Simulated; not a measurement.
# What SrZrO3 (model cell, started as cubic perovskite with Zr in the octahedra) distorts into, part 3 of 3

Aim: this structure of SrZrO3 (model cell, started as cubic perovskite with Zr in the octahedra) is to be tested for unstable modes, and one is followed downhill.

DFT LDA, scalar-relativistic, plane waves, PAW; PAW set soft_1.

So far. Step 5 (Energy along the mode, all amplitudes (two of the runs …): The lowest of the steps tried is at 0.45 Å, 41.5 meV/atom below the parent; the bottom of the well need not coincide with a step. Step 7 (The new phase in its own primitive cell): The largest force component left is 0.17 meV/Å and the pressure is 0.000 GPa, within the tolerances set. The cell now holds 13.35 Å³/atom. The relaxed cell has a = 5.680, c = 16.548 Å (conventional setting).

The structure was built from a prototype and need not be the compound's stable phase.

### 8. Modes of the new phase, k-mesh 6×6×6

A relaxed structure may still be a saddle point, so its zone-centre modes are computed. The response to a homogeneous field gives the Born charges and the dielectric tensor.

input.yaml reads:

```yaml
crystal:
  lattice:
    - [-2.8398716866, 2.8398716866, 8.2740527962]
    - [2.8398716866, -2.8398716866, 8.2740527962]
    - [2.8398716866, 2.8398716866, -8.2740527962]
  atoms:
    - { symbol: Sr, position: [0.75, 0.25, 0.5] }
    - { symbol: Sr, position: [0.25, 0.75, 0.5] }
    - { symbol: Sr, position: [0.0, 0.5, 0.5] }
    - { symbol: Sr, position: [0.5, 0.0, 0.5] }
    - { symbol: Zr, position: [0.6251988893, 0.6251988893, 0.0] }
    - { symbol: Zr, position: [0.1251988893, 0.1251988893, 0.0] }
    - { symbol: Zr, position: [0.8748011107, 0.8748011107, 0.0] }
    - { symbol: Zr, position: [0.3748011107, 0.3748011107, 0.0] }
    - { symbol: O, position: [0.3129614342, 0.8129614342, 0.8753554807] }
    - { symbol: O, position: [0.9376059535, 0.4376059535, 0.1246445193] }
    - { symbol: O, position: [0.6870385658, 0.1870385658, 0.1246445193] }
    - { symbol: O, position: [0.0623940465, 0.5623940465, 0.8753554807] }
    - { symbol: O, position: [0.8129614342, 0.9376059535, 0.5] }
    - { symbol: O, position: [0.4376059535, 0.3129614342, 0.5] }
    - { symbol: O, position: [0.1870385658, 0.0623940465, 0.5] }
    - { symbol: O, position: [0.5623940465, 0.6870385658, 0.5] }
    - { symbol: O, position: [0.75, 0.75, 0.0] }
    - { symbol: O, position: [0.25, 0.25, 0.0] }
    - { symbol: O, position: [0.0, 0.0, 0.0] }
    - { symbol: O, position: [0.5, 0.5, 0.0] }
kpoints:
  mp_grid: { grid: [6, 6, 6] }
hamiltonian:
  xc: lda
  pseudopotentials: { kind: paw, paw: { folder: soft_1 }, xc_functional: pbe }
scf:
  occupations: { method: fixed }
output:
  eigenvalues: true
phonons:
  method: dfpt
  dielectric: true
  rigid_motions: translations
```

Launch:

```
$ dft run input.yaml --threads 4 --pin off --max-ram 16384MiB --backend cpu --events-out ev --progress --plain --runs-dir out
```

Numbers of over 12 decimals in the logs are rounded to 6 here.

Log:

```text
[...]
Crystal: 20 atoms, lattice volume = 266.917 Å³
Basis set: ecut = 420 eV, 5227 PW (Γ), exchange–correlation on 128×128×128 points (8 copies of the dense FFT grid, shifted against one another)
Bands: 100, of which v1, the nominal top of the filled ones, is band 80 counted from 1 (79 counted from 0)
Symmetry: 16 space group operations
k-points: 112 of 216 (irreducible under 1 space group operation, time reversal used)
[...]
SCF iter   1: F=—  HF=-36789.952915 eV  |F-HF|=—  |Δ(HF+E_count)|=         —  Δρ=5.65e-2  dr2=6.37e0  ethr=3.10e-3  ⟨swp⟩=5.7  Hψ=45956  notcnv=0  defer=1904
[...]
SCF iter  13: F=-36788.455375 eV  HF=-36788.455375 eV  |F-HF|=7.28e-12  |Δ(HF+E_count)|=  2.91e-11  Δρ=3.77e-8  dr2=3.68e-12  ethr=1.00e-12  ⟨swp⟩=21.6  Hψ=101885  notcnv=0
SCF 1 converged in 13 iterations: F = -36788.455375 eV  dr2 = 3.68e-12
[...]
NSCF: frozen V_eff on 4 k-points
DFPT response loops at Γ: preconditioner auto → Resta (q_TF=auto, 2.505 Å⁻¹)  ε∞=4.1 (no band partly filled); β = 1.00, the filter's whole step (`scf.mixing.beta` (0.50) is not read by the response loops at its default; to damp them type it under 1.00, their step now; it binds the ground state too); Broyden in place of MSR1
SCF converged after 13 iterations
Free energy (F): -36788.455375 eV
[...]
Internal energy: -36788.455375 eV  (E = F + TS)
E sigma→0 (E₀):  -36788.455375 eV
Fermi energy:    9.175748 eV
[...]
--- Band table (eV; the first three rows and the last of 112) ---
  k-point 0: bands = [... 76 lower, 9.0708, 9.0708, 9.1463, 9.1463, 12.6748, 12.6748, 13.2641, 13.5568, ... 16 higher]
  k-point 1: bands = [... 76 lower, 8.9078, 8.9456, 8.9855, 9.0301, 12.7840, 13.2283, 13.7835, 14.0119, ... 16 higher]
  k-point 2: bands = [... 76 lower, 8.7412, 8.8681, 8.9318, 8.9503, 13.0134, 14.3454, 14.4319, 14.4542, ... 16 higher]
  k-point 111: bands = [... 76 lower, 9.1246, 9.1246, 9.1757, 9.1757, 13.3884, 13.4075, 13.5942, 13.5942, ... 16 higher]
--- Phonons (Γ-DFPT): 12 representative perturbations + reference, on 112 of 216 k-points (Σ response iterations 54) ---
  k mesh reduced under 1 symmetry operation, with k and −k counted as one. Each operation leaves every solved perturbation unchanged. A smaller set is not considered because the run solves the response to a homogeneous field
  ASR residual: 7.718e-5 → 0.000e0 eV/Å²; symmetrization residual: 5.689e-6 eV/Å²
  ASR residual per site (eV/Å²): 1.99e-5 1.99e-5 2.85e-5 2.85e-5 7.72e-5 7.72e-5 7.72e-5 7.72e-5 3.95e-5 3.95e-5 3.95e-5 3.95e-5 3.95e-5 3.95e-5 3.95e-5 3.95e-5 2.06e-5 2.06e-5 5.43e-5 5.43e-5
  Γ frequencies (cm⁻¹): -45.57 -45.57 0.00 0.00 0.00 47.53 47.53 51.16 51.16 89.72 89.72 108.11 108.11 119.56 124.59 129.22 129.22 135.65 135.65 162.66 173.51 194.38 194.38 222.71 227.66 227.66 228.34 235.74 235.74 243.50 245.36 245.36 245.74 246.52 250.16 254.71 282.39 324.49 324.49 327.31 327.31 360.91 360.91 360.97 360.97 423.00 423.75 447.35 511.92 511.92 520.77 520.77 553.91 567.43 573.40 579.04 583.07 769.30 797.79 800.02
  ε∞ (high-frequency dielectric tensor):
        4.630159     0.000000     0.000000
        0.000000     4.630159     0.000000
        0.000000     0.000000     4.741600
  softest optical mode at Γ: -45.57 cm⁻¹; the repairs (sum rule, projections) moved no ω² at Γ by more than (2.71 cm⁻¹)²
  Born effective charges Z* (e; rows j = field, columns β = displacement):
    site 0:
         2.38856    0.00000   -0.00000
         0.00000    2.38856   -0.00000
        -0.00000    0.00000    2.72468
    site 1:
         2.38856    0.00000   -0.00000
         0.00000    2.38856   -0.00000
        -0.00000    0.00000    2.72468
    site 2:
         2.47403    0.21041   -0.00000
         0.21041    2.47403   -0.00000
        -0.00000    0.00000    2.79819
    site 3:
         2.47403   -0.21041   -0.00000
        -0.21041    2.47403   -0.00000
        -0.00000    0.00000    2.79819
    site 4:
         5.89948   -0.47104   -0.00000
         0.47104    5.89948   -0.00000
        -0.00000    0.00000    5.95564
    site 5:
         5.89948    0.47104   -0.00000
        -0.47104    5.89948   -0.00000
        -0.00000    0.00000    5.95564
    site 6:
         5.89948    0.47104   -0.00000
        -0.47104    5.89948   -0.00000
        -0.00000    0.00000    5.95564
    site 7:
         5.89948   -0.47104   -0.00000
         0.47104    5.89948   -0.00000
        -0.00000    0.00000    5.95564
    site 8:
        -3.25167    1.36618   -0.00443
         1.36618   -3.25167   -0.00443
        -0.00058   -0.00058   -1.98849
    site 9:
        -3.25167    1.36618    0.00443
         1.36618   -3.25167    0.00443
         0.00058    0.00058   -1.98849
    site 10:
        -3.25167    1.36618   -0.00443
         1.36618   -3.25167   -0.00443
        -0.00058   -0.00058   -1.98849
    site 11:
        -3.25167    1.36618    0.00443
         1.36618   -3.25167    0.00443
         0.00058    0.00058   -1.98849
    site 12:
        -3.25167   -1.36618    0.00443
[...]
site 13:
[...]
site 14:
[...]
site 15:
[...]
site 16:
[...]
site 17:
[...]
site 18:
[...]
site 19:
[...]
Z* charge neutrality: 3.487e-5 e pre-enforcement
  k-mesh period / interband length: 34.1 Å / 1.56 Å = 21.86 at k = (0.0000, 0.0000, 0.0000), direct gap 3.528 eV — 14 or more, which is no proof of convergence
  optical modes at Γ without the LO–TO term, one row a degenerate level:
      ω (cm⁻¹)  modes    IR ((D/Å)²/amu)
[...]
optical modes at Γ + LO–TO along q̂ = [1.0000, 0.0000, 0.0000]:
      ω (cm⁻¹)  modes    IR ((D/Å)²/amu)
[...]
optical modes at Γ + LO–TO along q̂ = [0.0000, 1.0000, 0.0000]:
      ω (cm⁻¹)  modes    IR ((D/Å)²/amu)
[...]
optical modes at Γ + LO–TO along q̂ = [0.0000, 0.0000, 1.0000]:
      ω (cm⁻¹)  modes    IR ((D/Å)²/amu)
[...]
423.75      1             0.0000
        447.35      1             0.0000
        511.92      2             0.0000
        520.77      2           163.9994
        567.43      1             0.0000
        573.40      1             0.0000
        579.04      1             0.0000
        583.07      1             0.0000
        751.88      1           188.7618
        769.83      1             6.3299
        797.79      1             0.0000
        800.02      1             0.0000
```

Run time: 21 min. Hardware: 4 threads of Intel Xeon 6975P-C (Granite Rapids), shared host; peak memory 10 GiB.

This step gave:

```
sum-rule residual before enforcement                    : 7.72e-5 eV/Å²
miss of the charge sum rule                             : 3.49e-5 e
point group                                             : 4/mmm
highest optical mode at the zone centre (no LO-TO term) : 800.0 cm⁻¹
lowest optical zone-centre mode                         : -45.57 cm⁻¹
mean high-frequency dielectric constant                 : 4.667
largest Born charge (third of the trace)                : 5.918 e
top of the zone-centre spectrum with the field          : 800.0 cm⁻¹
```

Without the LO-TO term. Patterns of degenerate modes are one choice out of their space. Modes at Γ, with each element's share of the kinetic energy (negative means imaginary); the lowest 24 and highest 6 of 60:

| mode | frequency (cm⁻¹) | symmetry | Sr % | Zr % | O % |
| --- | --- | --- | --- | --- | --- |
| 1 | -45.6 | Eu | 38 | 1 | 61 |
| 2 | -45.6 | Eu | 38 | 1 | 61 |
| 3 | 0.0 | acoustic | 39 | 40 | 21 |
| 4 | 0.0 | acoustic | 39 | 40 | 21 |
| 5 | 0.0 | acoustic | 39 | 40 | 21 |
| 6 | 47.5 | Eg | 53 | 0 | 47 |
| 7 | 47.5 | Eg | 53 | 0 | 47 |
| 8 | 51.2 | Eu | 81 | 3 | 16 |
| 9 | 51.2 | Eu | 81 | 3 | 16 |
| 10 | 89.7 | Eu | 56 | 3 | 41 |
| 11 | 89.7 | Eu | 56 | 3 | 41 |
| 12 | 108.1 | Eg | 13 | 37 | 49 |
| 13 | 108.1 | Eg | 13 | 37 | 49 |
| 14 | 119.6 | B1u | 92 | 0 | 8 |
| 15 | 124.6 | B2g | 93 | 0 | 7 |
| 16 | 129.2 | Eu | 51 | 11 | 39 |
| 17 | 129.2 | Eu | 51 | 11 | 39 |
| 18 | 135.7 | Eg | 19 | 60 | 20 |
| 19 | 135.7 | Eg | 19 | 60 | 20 |
| 20 | 162.7 | A2u | 61 | 18 | 21 |
| 21 | 173.5 | A2u | 92 | 1 | 7 |
| 22 | 194.4 | Eu | 17 | 43 | 39 |
| 23 | 194.4 | Eu | 17 | 43 | 39 |
| 24 | 222.7 | A2u | 1 | 39 | 60 |
| 55 | 573.4 | A2g | 0 | 1 | 99 |
| 56 | 579.0 | B2u | 0 | 0 | 100 |
| 57 | 583.1 | B1g | 0 | 0 | 100 |
| 58 | 769.3 | A2u | 1 | 0 | 99 |
| 59 | 797.8 | A1u | 0 | 1 | 99 |
| 60 | 800.0 | A2g | 0 | 1 | 99 |

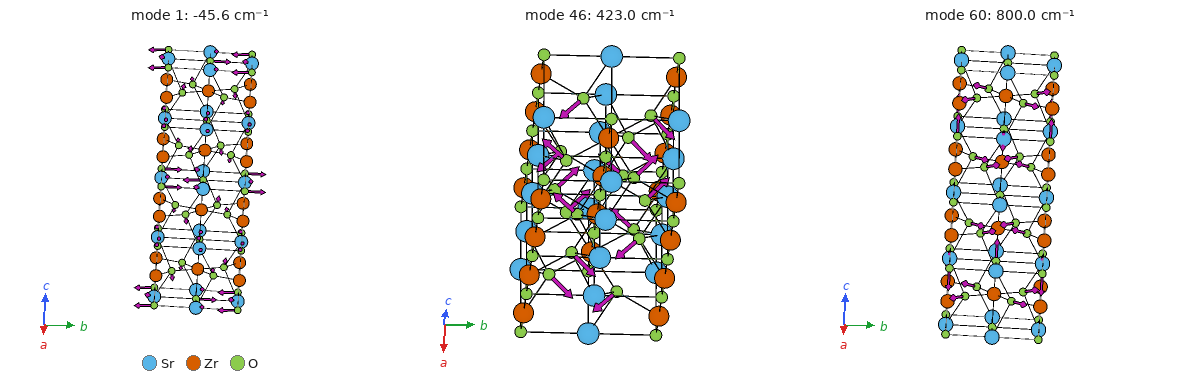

Displacement patterns of modes 1, 46 and 60 at Γ; arrows are exaggerated. Some periodic images of atoms are drawn too.

Optical modes at the zone centre, without and with the macroscopic field of the longitudinal modes; each column is sorted by frequency, so a row need not hold one and the same mode. Modes with and without the field, by row, the first 40 of 57 rows:

```
rank among optical modes  no field (cm⁻¹)  q along (1, 0, 0) (cm⁻¹)  q along (0, 0, 1) (cm⁻¹)
                       1            -45.6                     -45.6                     -45.6
                       2            -45.6                     -45.6                     -45.6
                       3             47.5                      47.5                      47.5
                       4             47.5                      47.5                      47.5
                       5             51.2                      51.2                      51.2
                       6             51.2                      64.4                      51.2
                       7             89.7                      89.7                      89.7
                       8             89.7                     108.1                      89.7
                       9            108.1                     108.1                     108.1
                      10            108.1                     119.6                     108.1
                      11            119.6                     124.6                     119.6
                      12            124.6                     128.2                     124.6
                      13            129.2                     129.2                     129.2
                      14            129.2                     135.7                     129.2
                      15            135.7                     135.7                     135.7
                      16            135.7                     139.8                     135.7
                      17            162.7                     162.7                     172.1
                      18            173.5                     173.5                     174.6
                      19            194.4                     194.4                     194.4
                      20            194.4                     210.1                     194.4
                      21            222.7                     222.7                     227.7
                      22            227.7                     227.7                     227.7
                      23            227.7                     228.3                     228.3
                      24            228.3                     235.7                     235.7
                      25            235.7                     235.7                     235.7
                      26            235.7                     241.1                     243.5
                      27            243.5                     243.5                     245.4
                      28            245.4                     245.4                     245.4
                      29            245.4                     245.7                     245.7
                      30            245.7                     246.5                     246.5
                      31            246.5                     250.2                     250.2
                      32            250.2                     254.7                     254.7
                      33            254.7                     282.4                     282.4
                      34            282.4                     298.2                     324.5
                      35            324.5                     324.5                     324.5
                      36            324.5                     327.3                     327.3
                      37            327.3                     327.3                     327.3
                      38            327.3                     358.6                     360.9
                      39            360.9                     360.9                     360.9
                      40            360.9                       361                       361
```

Born charge (rows field, columns displacement) (e), principal values of the symmetric part by kind of site:

```
atom  atoms with these values    low  middle   high   mean
 Sr1                        2   2.39    2.39   2.72   2.50
 Sr3                        2   2.26    2.68   2.80   2.58
 Zr5                        4   5.90    5.90   5.96   5.92
  O9                        8  -4.62   -1.99  -1.89  -2.83
 O17                        2  -4.72   -1.82  -1.82  -2.79
 O19                        2  -4.76   -1.83  -1.83  -2.81
```

In full for Sr1:

```
2.39 0.00 0.00
0.00 2.39 0.00
0.00 0.00 2.72
```

High-frequency dielectric tensor:

```
4.63 0.00 0.00
0.00 4.63 0.00
0.00 0.00 4.74
```

Transverse modes; imaginary modes are left out. Infrared lines, with heights relative to the strongest:

| position (cm⁻¹) | lines merged | relative intensity |
| --- | --- | --- |
| 51 | 1 | 18 |
| 90 | 1 | 35 |
| 129 | 1 | 0.4 |
| 163 | 1 | 14 |
| 174 | 1 | 0.2 |
| 194 | 1 | 31 |
| 223 | 1 | 65 |
| 228 | 2 | 31 |
| 245 | 1 | 12 |
| 255 | 1 | 0.1 |
| 324 | 1 | 20 |
| 361 | 2 | 1.4 |
| 521 | 1 | 100 |
| 554 | 1 | 54 |

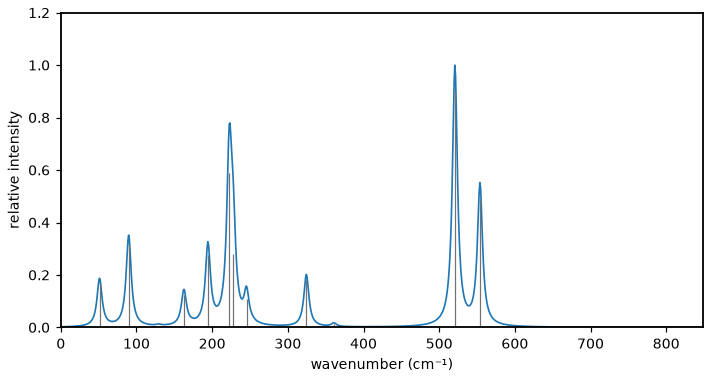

The infrared spectrum, broadened with Lorentzians of width 8 cm⁻¹; bars mark the lines.

Before it was imposed, the acoustic sum rule was missed by 7.7e-5 eV/Å² and the charge sum rule by 3.5e-5 e. Small misses are needed for a sound result but don't prove that mesh and cutoff are converged. The lowest optical mode is imaginary, 45.6i cm⁻¹, so the energy falls along it.

### 9. The phases reached

The phases reached along the modes that were followed are set side by side.

Energies are those of the first relaxation, on the mesh of the frozen mode; space group, volume and gap are those of the last relaxation. Phases, by row:

```csv
mode frozen in,space group,energy from parent (meV/atom),volume (Å³/atom),gap on mesh (eV),lowest zone-centre optical mode (cm⁻¹),largest shift (Å)
parent,Pm-3m,0,13.74,3.329,–,–
"q = (-0.5, -0.5, -0.5), 195i cm⁻¹",I4/mcm,-55.88,13.33,3.757,-89.5,0.508
"q = (-0.5, -0.5, -0.5), 195i cm⁻¹",R-3c,-58.3,13.37,3.732,-57,0.418
"q = (-0.5, -0.5, -0.5), 195i cm⁻¹",Imma,-62.23,13.34,3.633,72.9,0.508
"q = (0.25, -0.5, -0.5), 189i cm⁻¹",I4/mcm,-51.25,13.35,3.499,-45.6,0.501
```

### 10. Outcome

- unstable mode of the parent: q = (0.25, -0.5, -0.5), 189i cm⁻¹
- depth at the lowest point sampled: 41.5 meV/atom
- largest atomic shift at that point: 0.45 Å
- space group reached (within 0.01 Å): I4/mcm
- energy gained over the parent (first relaxation, on the mesh of the frozen mode): 51.3 meV/atom
- volume per atom, phase reached: 13.3 Å³
- gap on the k-mesh, phase reached: 3.50 eV
- lowest optical zone-centre mode, phase reached: -45.6 cm⁻¹
- highest optical mode at the zone centre (no LO-TO term), phase reached: 800 cm⁻¹

In words: Along this mode the structure falls into I4/mcm, 51.3 meV/atom below the parent. At the parent's cell the well is 41.54 meV/atom deep on the steps tried, with its lowest point at a shift of 0.45 Å. Relaxing atoms and cell changes the gain by +9.71 meV/atom against the lowest step (energies at zero smearing). The new phase still has an imaginary mode at the zone centre of its cell, so it is a saddle point on the way to a lower structure. Of the 4 patterns followed to their end from this parent, this one ends 11.0 meV/atom above the lowest, Imma. Each path keeps the symmetry of its pattern, so a lower phase may lie along a pattern not tried. The PAW files were made for PBE and serve the other functionals too. The starting cell was built on a prototype and not taken from a measurement, so the phase need not exist.

[Logs are printed without paths, hosts, clocks, repeated set-up lines and the standing remarks that a program may print on its own settings, such as how far it seeks lower states.]

[Hosts, paths, dates, database ids (printed as entryN), source tags and the programs' standing remarks are cut or masked in the printed files.]
